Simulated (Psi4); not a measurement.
# C4H6 (Bicyclo[1.1.0]butane): MP2/cc-pVDZ

Aim: the vertical ionisation energy of C4H6 (Bicyclo[1.1.0]butane) at MP2/cc-pVDZ, from 2 runs. 

The calculation is run with Psi4 1.11.

1 further run of the same task is left out (set aside as unsound or not needed).

**1. The structure to begin with**

The species is C4H6 (10 atoms), meant as a singlet with charge 0. SMILES: `C1C2CC12`. Geometry: relaxed at PBE0-D4/def2-TZVP.

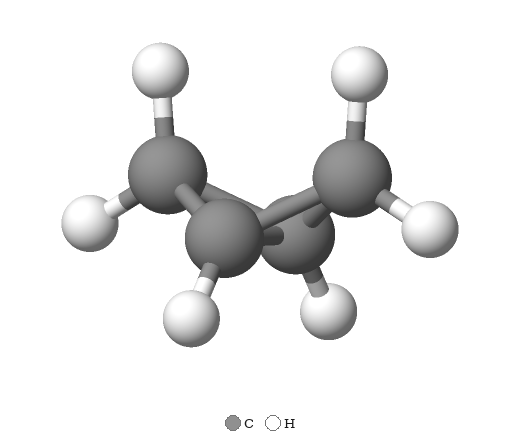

Viewed from a chosen angle; carbon grey, hydrogen white.

**2. A single-point energy at MP2/cc-pVDZ**

c4h6.in reads:

```
memory 2200 mb

molecule {
  0 1
  C     -0.500360     0.926240    -0.506260
  C     -0.480080    -0.553570    -0.339790
  C      0.234320    -0.614330     0.965540
  C      0.762290     0.222750    -0.147350
  H     -0.581140     1.306650    -1.520300
  H     -0.999060     1.537560     0.247130
  H     -0.700790    -1.335320    -1.047900
  H     -0.206710    -0.123920     1.834450
  H      0.771970    -1.530770     1.190450
  H      1.699560     0.164700    -0.675970
  units angstrom
  symmetry c1
}

set basis cc-pVDZ
set reference rhf
set puream true
set e_convergence 1e-09
set d_convergence 1e-08
set scf_type pk
set num_frozen_docc 4
set mp2_type conv

e_tot, wfn = energy("mp2", return_wfn=True)
print_variables()
```

Command:

```
$ psi4 c4h6.in c4h6.out -n 1
```

c4h6.out:

```text
Psi4 1.11 release

   => Loading Basis Set <=

    Name: CC-PVDZ
    Role: ORBITAL
    Keyword: BASIS

         ---------------------------------------------------------
                                   SCF
                              RHF Reference
                        1 Threads,   2098 MiB Core
         ---------------------------------------------------------

  ==> Geometry <==

    Molecular point group: c1
    Full point group: C1

    Geometry (in Angstrom), charge = 0, multiplicity = 1:

       Center              X                  Y                   Z               Mass
    ------------   -----------------  -----------------  -----------------  -----------------
         C           -0.503648686385     0.930086139443    -0.500593778437    12.000000000000
         C           -0.483368686385    -0.549723860557    -0.334123778437    12.000000000000
         C            0.231031313615    -0.610483860557     0.971206221563    12.000000000000
         C            0.759001313615     0.226596139443    -0.141683778437    12.000000000000
         H           -0.584428686385     1.310496139443    -1.514633778437     1.007825032230
         H           -1.002348686385     1.541406139443     0.252796221563     1.007825032230
         H           -0.704078686385    -1.331473860557    -1.042233778437     1.007825032230
         H           -0.209998686385    -0.120073860557     1.840116221563     1.007825032230
         H            0.768681313615    -1.526923860557     1.196116221563     1.007825032230
         H            1.696271313615     0.168546139443    -0.670303778437     1.007825032230

  Running in c1 symmetry.

  Rotational constants: A =      0.58640  B =      0.31406  C =      0.28408 [cm^-1]
  Rotational constants: A =  17579.89016  B =   9415.21536  C =   8516.46695 [MHz]
  Nuclear repulsion =  116.967317409874767

  Charge       = 0
  Multiplicity = 1
  Electrons    = 30
  Nalpha       = 15
  Nbeta        = 15

  ==> Algorithm <==

  SCF Algorithm Type is PK.
  DIIS enabled.
  MOM disabled.
  Fractional occupation disabled.
  Guess Type is SAD.
  Energy threshold   = 1.00e-09
  Density threshold  = 1.00e-08
  Integral threshold = 1.00e-12

  ==> Primary Basis <==

  Basis Set: CC-PVDZ
    Blend: CC-PVDZ
    Number of shells: 42
    Number of basis functions: 86
    Number of Cartesian functions: 90
    Spherical Harmonics?: true
    Max angular momentum: 2

  ==> Integral Setup <==

  Using in-core PK algorithm.
   Calculation information:
      Number of atoms:                  10
      Number of AO shells:              42
      Number of primitives:            118
      Number of atomic orbitals:        90
      Number of basis functions:        86

      Integral cutoff                 1.00e-12
      Number of threads:                 1

  Performing in-core PK
  Using 13998822 doubles for integral storage.
  We computed 408004 shell quartets total.
  Whereas there are 408156 unique shell quartets.

  ==> DiskJK: Disk-Based J/K Matrices <==

    J tasked:                  Yes
    K tasked:                  Yes
    wK tasked:                  No
    Memory [MiB]:             1573
    Schwarz Cutoff:          1E-12

  Minimum eigenvalue in the overlap matrix is 2.7385523302E-03.
  Reciprocal condition number of the overlap matrix is 4.3945368044E-04.
    Using symmetric orthogonalization.

  ==> Pre-Iterations <==

  SCF Guess: Superposition of Atomic Densities via on-the-fly atomic UHF (no occupation information).

   -------------------------
    Irrep   Nso     Nmo
   -------------------------
     A         86      86
   -------------------------
    Total      86      86
   -------------------------

  ==> Iterations <==

                        Total Energy        Delta E     RMS |[F,P]|

   @RHF iter SAD:  -154.88559324379091   -1.54886e+02   0.00000e+00
   @RHF iter   1:  -154.79890427377921    8.66890e-02   4.17154e-03 DIIS/ADIIS
   @RHF iter   2:  -154.86777520754055   -6.88709e-02   1.98143e-03 DIIS/ADIIS
   @RHF iter   3:  -154.88266199547104   -1.48868e-02   3.84208e-04 DIIS/ADIIS
   @RHF iter   4:  -154.88353862481401   -8.76629e-04   5.53421e-05 DIIS
   @RHF iter   5:  -154.88355657953798   -1.79547e-05   1.97084e-05 DIIS
   @RHF iter   6:  -154.88355855891893   -1.97938e-06   2.95821e-06 DIIS
   @RHF iter   7:  -154.88355863902692   -8.01080e-08   6.65269e-07 DIIS
   @RHF iter   8:  -154.88355864272816   -3.70125e-09   1.45767e-07 DIIS
   @RHF iter   9:  -154.88355864292484   -1.96678e-10   2.95921e-08 DIIS
   @RHF iter  10:  -154.88355864293536   -1.05160e-11   5.41180e-09 DIIS
  Energy and wave function converged.

  ==> Post-Iterations <==

    Orbital Energies [Eh]
    ---------------------

    Doubly Occupied:

       1A    -11.243606     2A    -11.243542     3A    -11.238169
       4A    -11.237483     5A     -1.223004     6A     -0.930125
       7A     -0.785472     8A     -0.784467     9A     -0.693571
      10A     -0.588119    11A     -0.581169    12A     -0.512180
      13A     -0.458364    14A     -0.433775    15A     -0.355128

    Virtual:

      16A      0.193174    17A      0.217553    18A      0.231294
      19A      0.238955    20A      0.259733    21A      0.271669
      22A      0.292154    23A      0.359353    24A      0.381957
      25A      0.382144    26A      0.415797    27A      0.570765
      28A      0.594310    29A      0.650475    30A      0.670628
      31A      0.709682    32A      0.765233    33A      0.800177
      34A      0.804010    35A      0.809756    36A      0.824508
      37A      0.850024    38A      0.864203    39A      0.876466
      40A      0.918754    41A      0.922972    42A      0.936168
      43A      0.959962    44A      1.003657    45A      1.252088
      46A      1.270178    47A      1.316031    48A      1.321976
      49A      1.403887    50A      1.473633    51A      1.517153
      52A      1.531774    53A      1.551353    54A      1.644790
      55A      1.684312    56A      1.747659    57A      1.797704
      58A      1.815011    59A      1.863565    60A      1.898376
      61A      1.907913    62A      1.908656    63A      1.955804
      64A      1.965317    65A      1.996961    66A      2.080441
      67A      2.133076    68A      2.158083    69A      2.201259
      70A      2.252832    71A      2.258671    72A      2.348299
      73A      2.385352    74A      2.418315    75A      2.471492
      76A      2.491669    77A      2.556789    78A      2.591030
      79A      2.629071    80A      2.706443    81A      2.751766
      82A      2.915005    83A      2.971745    84A      3.021673
      85A      3.172975    86A      3.238109

    Final Occupation by Irrep:
              A
    DOCC [    15 ]
    NA   [    15 ]
    NB   [    15 ]

  @RHF Final Energy:  -154.88355864293536

   => Energetics <=

    Nuclear Repulsion Energy =            116.9673174098747666
    One-Electron Energy =                -439.0854002588588969
    Two-Electron Energy =                 167.2345242060488033
    Total Energy =                       -154.8835586429353555

Computation Completed

Properties will be evaluated at   0.000000,   0.000000,   0.000000 [a0]

Properties computed using the SCF density matrix

 Multipole Moments:

 ------------------------------------------------------------------------------------
     Multipole            Electronic (a.u.)      Nuclear  (a.u.)        Total (a.u.)
 ------------------------------------------------------------------------------------

 L = 1.  Multiply by 2.5417464519 to convert [e a0] to [Debye]
 Dipole X            :          0.1600303           -0.0336571            0.1263732
 Dipole Y            :         -0.1875603            0.0393520           -0.1482083
 Dipole Z            :         -0.2762042            0.0579894           -0.2182148
 Magnitude           :                                                    0.2924954

 ------------------------------------------------------------------------------------

	total time  =          2 seconds =       0.03 minutes
 MINTS: Wrapper to libmints.

   Calculation information:
      Number of threads:                 1
      Number of atoms:                  10
      Number of AO shells:              42
      Number of SO shells:              42
      Number of primitives:            118
      Number of atomic orbitals:        90
      Number of basis functions:        86

      Number of irreps:                  1
      Integral cutoff                 1.00e-12
      Number of functions per irrep: [  86 ]

 OEINTS: Overlap, kinetic, potential, dipole, and quadrupole integrals
         stored in file 35.

      Computing two-electron integrals...done
      Computed 6973240 non-zero two-electron integrals.
        Stored in file 33.

  Module OCC Options:
  ----------------------------------------------------------------------------
  ACTIVE                        => (empty)
  BASIS_RELATIVISTIC            => (empty)
  BENCH                         => (empty)
  CACHELEVEL                    => (empty)
  CCL_ENERGY                    => (empty)
  CC_MAXITER                    => (empty)
  CC_TYPE                       => (empty)
  CEPA_OS_SCALE                 => (empty)
  CEPA_SOS_SCALE                => (empty)
  CEPA_SS_SCALE                 => (empty)
  CEPA_TYPE                     => (empty)
  CI_TYPE                       => (empty)
  CUBEPROP_BASIS_FUNCTIONS      => (empty)
  CUBEPROP_FILEPATH             => (empty)
  CUBEPROP_ISOCONTOUR_THRESHOLD => (empty)
  CUBEPROP_ORBITALS             => (empty)
  CUBEPROP_TASKS                => (empty)
  CUBIC_BASIS_TOLERANCE         => (empty)
  CUBIC_BLOCK_MAX_POINTS        => (empty)
  CUBIC_GRID_OVERAGE            => (empty)
  CUBIC_GRID_SPACING            => (empty)
  CUTOFF                        => (empty)
  DDX                           => (empty)
  DEBUG                         => (empty)
  DERTYPE                       => (empty)
  DF_BASIS_CC                   => (empty)
  DIE_IF_NOT_CONVERGED          => (empty)
  DIIS_MAX_VECS                 => (empty)
  DIIS_MIN_VECS                 => (empty)
  DKH_ORDER                     => (empty)
  DOCC                          => (empty)
  DO_DIIS                       => (empty)
  DO_LEVEL_SHIFT                => (empty)
  DO_SCS                        => (empty)
  DO_SOS                        => (empty)
  E3_SCALE                      => (empty)
  EA_POLES                      => (empty)
  EKT_EA                        => (empty)
  EKT_IP                        => (empty)
  EP_EA_POLES                   => (empty)
  EP_IP_POLES                   => (empty)
  EP_MAXITER                    => (empty)
  EXTERNAL_POTENTIAL_SYMMETRY   => (empty)
  E_CONVERGENCE                 => 1e-09           !
  FREEZE_CORE                   => (empty)
  FREEZE_CORE_POLICY            => (empty)
  FROZEN_DOCC                   => (empty)
  FROZEN_UOCC                   => (empty)
  INTEGRAL_PACKAGE              => (empty)
  IP_POLES                      => (empty)
  LEVEL_SHIFT                   => (empty)
  LITERAL_CFOUR                 => (empty)
  LS_THC_BASIS_TOLERANCE        => (empty)
  LS_THC_DF                     => (empty)
  LS_THC_PRUNING_SCHEME         => (empty)
  LS_THC_RADIAL_POINTS          => (empty)
  LS_THC_SPHERICAL_POINTS       => (empty)
  LS_THC_S_EPSILON              => (empty)
  LS_THC_WEIGHTS_TOLERANCE      => (empty)
  MAT_NUM_COLUMN_PRINT          => (empty)
  MAX_MOGRAD_CONVERGENCE        => (empty)
  MAX_RADIAL_MOMENT             => (empty)
  MBIS_D_CONVERGENCE            => (empty)
  MBIS_MAXITER                  => (empty)
  MBIS_PRUNING_SCHEME           => (empty)
  MBIS_RADIAL_POINTS            => (empty)
  MBIS_SPHERICAL_POINTS         => (empty)
  MOGRAD_DAMPING                => (empty)
  MOLDEN_WITH_VIRTUAL           => (empty)
  MO_MAXITER                    => (empty)
  MO_READ                       => (empty)
  MO_STEP_MAX                   => (empty)
  MO_WRITE                      => (empty)
  MP2_OS_SCALE                  => (empty)
  MP2_SOS_SCALE                 => (empty)
  MP2_SOS_SCALE2                => (empty)
  MP2_SS_SCALE                  => (empty)
  MP2_TYPE                      => CONV            !
  MP_TYPE                       => (empty)
  NAT_ORBS                      => (empty)
  NUM_FROZEN_DOCC               => 4               !
  NUM_FROZEN_UOCC               => (empty)
  NUM_GPUS                      => (empty)
  OCC_ORBS_PRINT                => (empty)
  OEPROP                        => (empty)
  OPT_METHOD                    => (empty)
  ORBITAL_OPTIMIZER_PACKAGE     => (empty)
  ORB_OPT                       => FALSE           !
  ORB_RESP_SOLVER               => (empty)
  ORTH_TYPE                     => (empty)
  OS_SCALE                      => (empty)
  PARENT_SYMMETRY               => (empty)
  PCG_BETA_TYPE                 => (empty)
  PCG_CONVERGENCE               => (empty)
  PCG_MAXITER                   => (empty)
  PCM                           => (empty)
  PE                            => (empty)
  PRINT                         => (empty)
  PRINT_NOONS                   => (empty)
  PROPERTIES                    => (empty)
  PROPERTIES_ORIGIN             => (empty)
  PUREAM                        => TRUE            !
  QC_MODULE                     => (empty)
  RAS1                          => (empty)
  RAS2                          => (empty)
  RAS3                          => (empty)
  RAS4                          => (empty)
  RELATIVISTIC                  => (empty)
  RELAXED                       => (empty)
  REMP_A                        => (empty)
  RESTRICTED_DOCC               => (empty)
  RESTRICTED_UOCC               => (empty)
  RMS_MOGRAD_CONVERGENCE        => (empty)
  R_CONVERGENCE                 => (empty)
  SCF_TYPE                      => PK              !
  SCREENING                     => (empty)
  SCS_TYPE                      => (empty)
  SOCC                          => (empty)
  SOS_TYPE                      => (empty)
  SPIN_SCALE_TYPE               => NONE            !
  SS_SCALE                      => (empty)
  SYMMETRIZE                    => (empty)
  TPDM_ABCD_TYPE                => (empty)
  WFN                           => (empty)
  WFN_TYPE                      => OMP2            !
  WRITER_FILE_LABEL             => (empty)
  ZORA_BASIS_TOLERANCE          => (empty)
  ZORA_NR_DEBUG                 => (empty)
  ZORA_PRUNING_SCHEME           => (empty)
  ZORA_RADIAL_POINTS            => (empty)
  ZORA_SPHERICAL_POINTS         => (empty)

 ==============================================================================
 ==============================================================================
 ==============================================================================

                             MP2

 ==============================================================================
 ==============================================================================
 ==============================================================================

	MO spaces per irreps...

	IRREP   FC    OCC   VIR  FV
	==============================
	   A     4    11    71    0
	==============================

	Memory is   2200 MB
	Cost of iabc is     40 MB
	Cost of abcd is    192 MB
	Switching to the incore algorithm for iabc..
	Switching to the incore algorithm for abcd..

	Computing MP2 energy using SCF MOs (Canonical MP2)...
	==============================================================================
	Nuclear Repulsion Energy (a.u.)    :   116.96731740987477
	SCF Energy (a.u.)                  :  -154.88355864293536
	REF Energy (a.u.)                  :  -154.88355864293536
	Alpha-Alpha Contribution (a.u.)    :    -0.06763828416030
	Alpha-Beta Contribution (a.u.)     :    -0.41410921972540
	Beta-Beta Contribution (a.u.)      :    -0.06763828416030
	Scaled_SS Correlation Energy (a.u.):    -0.04509218944020
	Scaled_OS Correlation Energy (a.u.):    -0.49693106367048
	SCS-MP2 Total Energy (a.u.)        :  -155.42558189604603
	SOS-MP2 Total Energy (a.u.)        :  -155.42190062857838
	SCSN-MP2 Total Energy (a.u.)       :  -155.12164540317960
	SCS-MP2-VDW Total Energy (a.u.)    :  -155.48125672834416
	SOS-PI-MP2 Total Energy (a.u.)     :  -155.46331155055091
	MP2 Correlation Energy (a.u.)      :    -0.54938578804600
	MP2 Total Energy (a.u.)            :  -155.43294443098137
	==============================================================================

	total time  =          1 seconds =       0.02 minutes

  Variable Map:
  ----------------------------------------------------------------------------
  "CURRENT CORRELATION ENERGY"           =>      -0.549385788046
  "CURRENT ENERGY"                       =>    -155.432944430981
  "CURRENT REFERENCE ENERGY"             =>    -154.883558642935
  "DD SOLVATION ENERGY"                  =>       0.000000000000
  "HF KINETIC ENERGY"                    =>     154.763406511729
  "HF POTENTIAL ENERGY"                  =>    -309.646965154664
  "HF TOTAL ENERGY"                      =>    -154.883558642935
  "HF VIRIAL RATIO"                      =>       2.000776360084
  "MP2 CORRELATION ENERGY"               =>      -0.549385788046
  "MP2 DOUBLES ENERGY"                   =>      -0.549385788046
  "MP2 OPPOSITE-SPIN CORRELATION ENERGY" =>      -0.414109219725
  "MP2 SAME-SPIN CORRELATION ENERGY"     =>      -0.135276568321
  "MP2 SINGLES ENERGY"                   =>       0.000000000000
  "MP2 TOTAL ENERGY"                     =>    -155.432944430981
  "NUCLEAR REPULSION ENERGY"             =>     116.967317409875
  "ONE-ELECTRON ENERGY"                  =>    -439.085400258859
  "PCM POLARIZATION ENERGY"              =>       0.000000000000
  "PE ENERGY"                            =>       0.000000000000
  "SCF ITERATION ENERGY"                 =>    -154.883558642935
  "SCF ITERATIONS"                       =>      10.000000000000
  "SCF TOTAL ENERGY"                     =>    -154.883558642935
  "SCS(N)-MP2 CORRELATION ENERGY"        =>      -0.238086760244
  "SCS(N)-MP2 TOTAL ENERGY"              =>    -155.121645403180
  "SCS-MP2 CORRELATION ENERGY"           =>      -0.542023253111
  "SCS-MP2 TOTAL ENERGY"                 =>    -155.425581896046
  "SCS-MP2-VDW CORRELATION ENERGY"       =>      -0.597698085409
  "SCS-MP2-VDW TOTAL ENERGY"             =>    -155.481256728344
  "SOS-MP2 CORRELATION ENERGY"           =>      -0.538341985643
  "SOS-MP2 TOTAL ENERGY"                 =>    -155.421900628578
  "SOS-PI-MP2 CORRELATION ENERGY"        =>      -0.579752907616
  "SOS-PI-MP2 TOTAL ENERGY"              =>    -155.463311550551
  "TWO-ELECTRON ENERGY"                  =>     167.234524206049

  Array Variable Map:
  ----------------------------------------------------------------------------
  "CURRENT DIPOLE"                       =>       0.126373186676 ... -0.218214825286 1 by 3
  "SCF DIPOLE"                           =>       0.126373186676 ... -0.218214825286 1 by 3
  "SCF TOTAL ENERGIES"                   =>    -154.885593243791 ... -154.883558642935 1 by 11

    Psi4 run time: 0:00:03.67
```

Run time: 4.5 s. Hardware: 1 thread of Intel Xeon 6975P-C (Granite Rapids), shared host; peak memory 0.41 GiB.

(Part 1 of 2 ends here.)
